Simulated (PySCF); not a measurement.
## C$_{10}$H$_{8}$O$_{4}$W: excited-state calculation

System: C$_{10}$H$_{8}$O$_{4}$W (WCp(COMe)(CO)3).
Method: TDDFT B3LYP/def2-SVPD, vertical, gas phase, core orbitals frozen in the response (PySCF 2.14.0).

The geometry comes from this level: PBE0-D3(BJ)/def2-SVP. It belongs to a series of runs on one base structure; here: ligand: H to COMe.

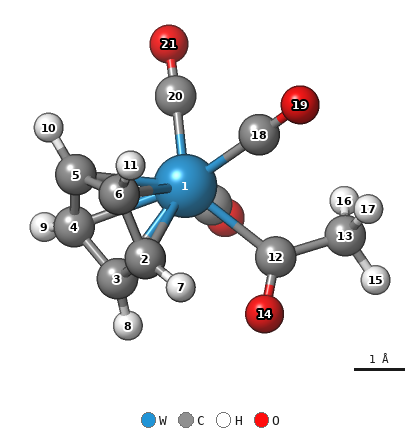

The structure (ball-and-stick view, seen at a tilt; atoms are numbered from 1 in the order of the input). Sticks mark near contacts.

Input:
```
{"job": {"kind": "uv", "xc": "B3LYP", "basis": "def2-SVPD", "ip": false, "nstates": 10}, "charge": 0, "multiplicity": 1}
W     -0.502555    -0.089473     0.076938
C      0.921448     0.621789     1.816115
C      0.845689    -0.802412     1.845760
C     -0.490638    -1.161932     2.187478
C     -1.232742     0.040807     2.354415
C     -0.362664     1.139577     2.138132
H      1.810881     1.199916     1.573606
H      1.670183    -1.483190     1.643328
H     -0.872082    -2.174051     2.312686
H     -2.290797     0.107212     2.605763
H     -0.633744     2.192493     2.201365
C      1.389025     0.035699    -1.229233
C      1.368442     0.314376    -2.711643
O      2.430460    -0.133915    -0.649929
H      2.336383     0.035850    -3.152669
H      0.543445    -0.208519    -3.213888
H      1.209709     1.393879    -2.860568
C     -0.781801     1.511354    -1.070285
O     -0.945634     2.478267    -1.675071
C     -2.398968    -0.308438    -0.505727
O     -3.499095    -0.432821    -0.817685
C     -0.377411    -1.672162    -1.117257
O     -0.280294    -2.614667    -1.773371
```

The first line tells a small driver script what to run in PySCF; the rest is the geometry in Å.

Hardware: 2 CPU threads, shared host.

Launch command:
```bash
OMP_NUM_THREADS=2 python <driver script> task.json out
```

Output:
```
coarse grid: 101232 points
cycle   1  E = -753.1635091202  dE = -1.026e+01  |g| = 1.188e+00  |ddm| = 1.898e+01
cycle   2  E = -752.0837293282  dE =  1.080e+00  |g| = 2.462e+00  |ddm| = 9.341e+00
cycle   3  E = -753.3971516498  dE = -1.313e+00  |g| = 5.915e-01  |ddm| = 7.417e+00
cycle   4  E = -753.4752750674  dE = -7.812e-02  |g| = 1.898e-01  |ddm| = 1.423e+00
cycle   5  E = -753.4776207991  dE = -2.346e-03  |g| = 1.519e-01  |ddm| = 6.375e-01
cycle   6  E = -753.4816039755  dE = -3.983e-03  |g| = 6.529e-02  |ddm| = 3.855e-01
cycle   7  E = -753.4825909381  dE = -9.870e-04  |g| = 9.371e-03  |ddm| = 1.577e-01
cycle   8  E = -753.4826109269  dE = -1.999e-05  |g| = 4.551e-03  |ddm| = 3.370e-02
cycle   9  E = -753.4826160903  dE = -5.163e-06  |g| = 1.172e-03  |ddm| = 1.395e-02
final grid: 215480 points
cycle  10  E = -753.4825449837  dE =  1.697e-07  |g| = 2.627e-03  |ddm| = 7.239e-02
cycle  11  E = -753.4825356226  dE =  9.361e-06  |g| = 6.593e-03  |ddm| = 2.136e-02
cycle  12  E = -753.4825465759  dE = -1.095e-05  |g| = 7.491e-04  |ddm| = 1.575e-02
cycle  13  E = -753.4825466877  dE = -1.119e-07  |g| = 1.823e-04  |ddm| = 1.402e-03
cycle  14  E = -753.4825466947  dE = -6.950e-09  |g| = 6.532e-05  |ddm| = 5.600e-04
cycle  15  E = -753.4825466955  dE = -8.465e-10  |g| = 2.618e-05  |ddm| = 1.879e-04
```

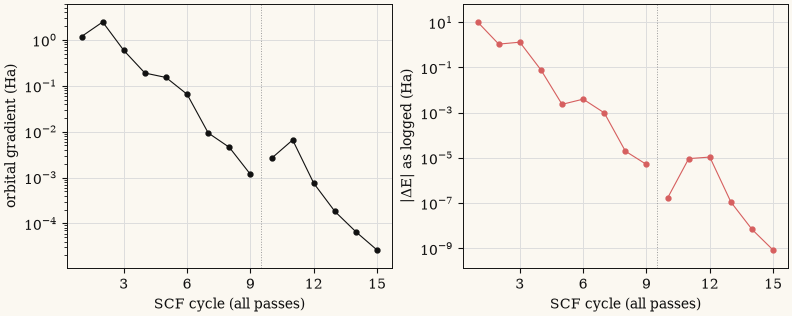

Convergence of the self-consistent field: orbital gradient and size of the energy change against the SCF cycle. The dotted line marks the change from a coarse to the final integration grid. The first 9 cycles use a coarse grid, the final grid takes over at cycle 10, and the field converges after 15 cycles in all.

```
converged SCF energy = -753.4825466955

Static polarisability (au): isotropic 167.755, principal 155.019 168.189 180.056

Singlet excitations
state   eV       nm        f      main configurations
  1   3.5143    352.8   0.00140   H->L+1 0.63, H->L+2 0.19
  2   3.6577    339.0   0.00221   H-2->L 0.60, H->L+1 0.15, H-1->L 0.15
  3   3.6892    336.1   0.00239   H-1->L 0.62, H-2->L+1 0.11, H-2->L 0.11
  4   3.7127    333.9   0.00614   H->L+2 0.51, H->L+1 0.14, H-2->L 0.14
  5   3.8025    326.1   0.00059   H-2->L+1 0.75, H-1->L 0.11
  6   3.9631    312.8   0.04455   H->L 0.50, H-1->L+1 0.16, H->L+2 0.10
  7   4.0697    304.7   0.02976   H-1->L+1 0.47, H-2->L+4 0.09, H-1->L+2 0.08
  8   4.2177    294.0   0.00537   H-1->L+2 0.86
  9   4.4269    280.1   0.00038   H-1->L+3 0.80, H->L+3 0.16
 10   4.5415    273.0   0.00015   H->L+3 0.78, H-1->L+3 0.16

Triplet excitations (Tamm-Dancoff, eV): 3.0434 3.1515 3.2461 3.3108
```

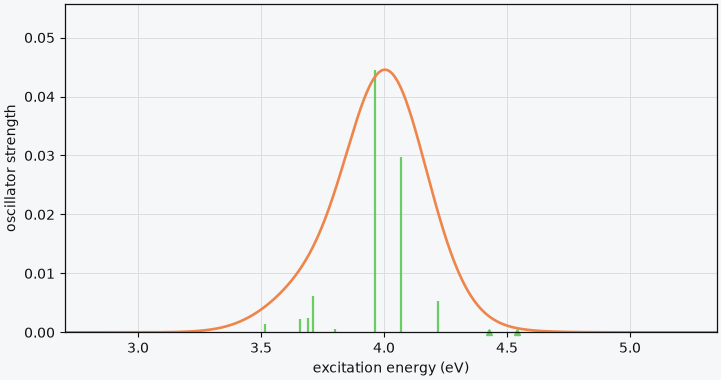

Computed excitations as sticks (degenerate states added up, dark ones marked on the axis), with a Gaussian envelope of 0.35 eV full width at half maximum, scaled to the tallest. Of the 10 states the lowest lies at 3.51 eV (f = 0.001); the strongest line is at 3.96 eV, or 313 nm (f = 0.045).

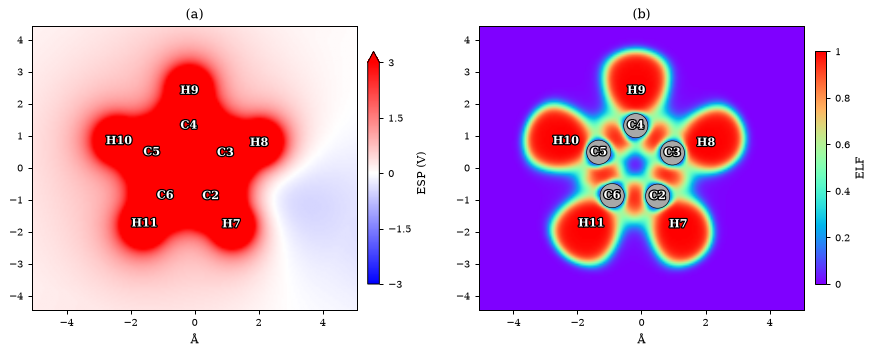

(a) molecular electrostatic potential; (b) electron localisation function on the plane of atoms C4, C5 and H10. Grey discs, where drawn, cover atomic cores. Atoms in the plane: C and H. C–H (1.09 Å): the ELF climbs to about 1 towards the hydrogen, as it does in any bond to H; a covalent bond by its length.

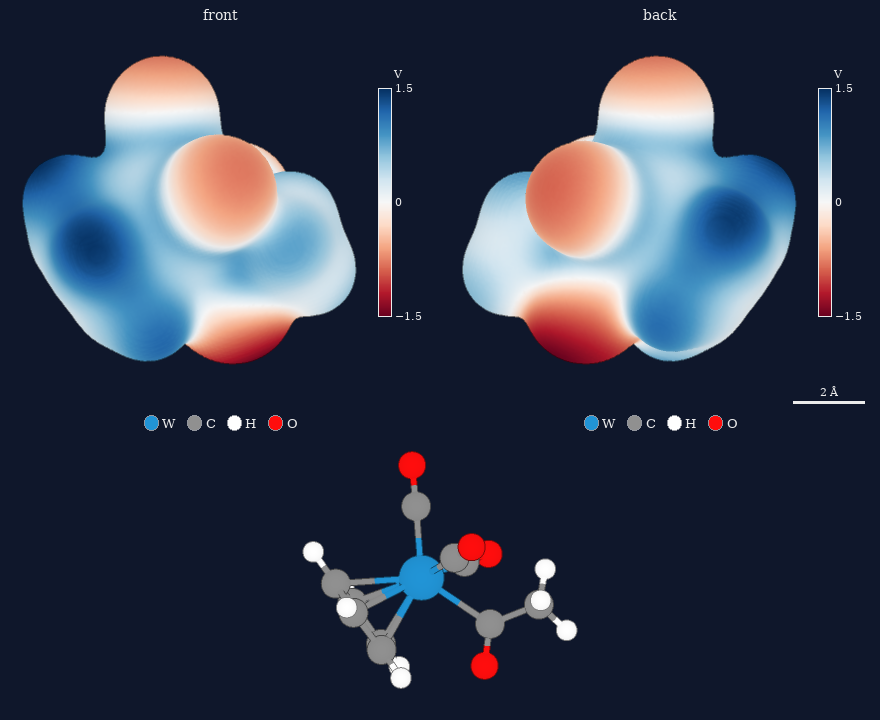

The molecular electrostatic potential painted on the density surface at 0.002 e/bohr³, seen face on and from behind; red is negative and blue positive. The bare structure is drawn below in the same view. Its dipole moment is 3.06 D.

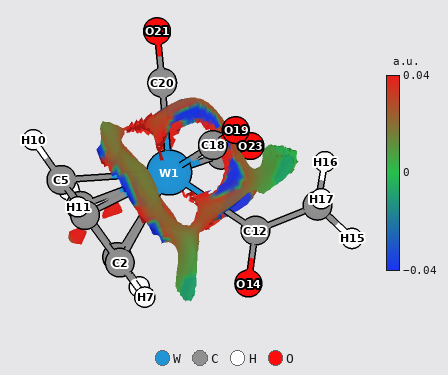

Non-covalent interaction (NCI) plot: the surface where the reduced density gradient is 0.6, for densities under 0.05 a.u., coloured by sign(λ₂)ρ; seen face on.

Summary:

| quantity | value |
| --- | --- |
| outcome | converged |
| total energy | −753.482547 hartree |
| HOMO | −6.24 eV |
| LUMO | −1.77 eV |
| dipole moment | 3.06 D |
| mean polarisability | 167.75 a.u. |
| lowest singlet excitation | 3.51 eV |
| wall time | 2.1 min (CPU time 4.7 min) |
| peak memory | 3.1 GiB |

Remarks:

Spin–orbit coupling is left out, which matters for the heavy atoms.

Hardware used: 2 threads of AMD EPYC 9R45. The machine was shared with other jobs.
